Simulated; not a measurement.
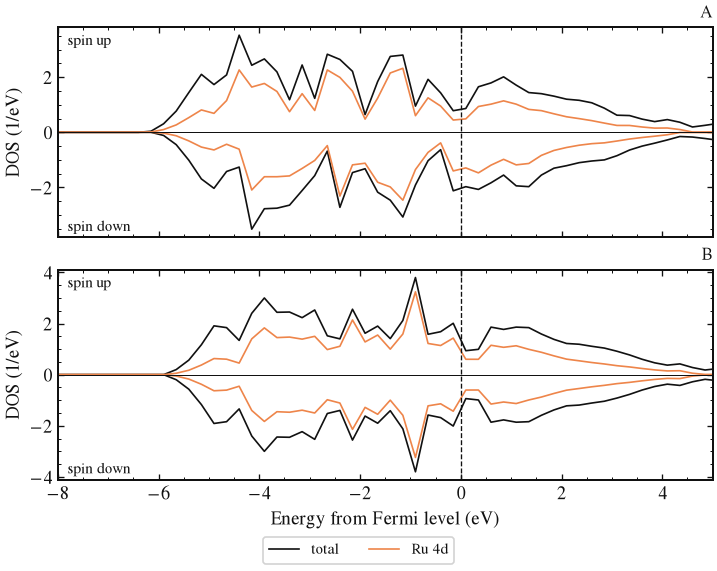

Spin-resolved densities of states of AsRu, space group Fm-3m, 4 atoms in the cell, a structure borrowed from another compound, in two magnetic states on the same cell (spin down negative; each from its own Fermi level). Computed with an electronic-structure code: DFT with r2SCAN, PAW plane waves, Ueff = 1.18 eV on Ru d, spin-polarised, 5×5×4 k mesh, Fermi-Dirac smearing of 0.029 eV.

Which panel is which state: ferrimagnetic and antiferromagnetic?

Answer. A is ferrimagnetic (net moment 0.6 μB, local moments 4.0 μB in all, metal); B is antiferromagnetic (net moment 0.0 μB, local moments 3.9 μB in all, metal). Unequal spin channels mark a net moment; equal ones mean that moments cancel or are absent.

Which of these states is lowest in energy?

Answer. The antiferromagnetic one; the ferrimagnetic state lies 12 meV an atom higher. Other orders weren't compared here.

The structure was built from a prototype or by substitution, so it need not be a known phase.

Of two timed runs behind this (inputs of 4 atoms), the shorter took 38 s of wall time and the longer 91 s, on one thread (processor not recorded). The program was a development build.
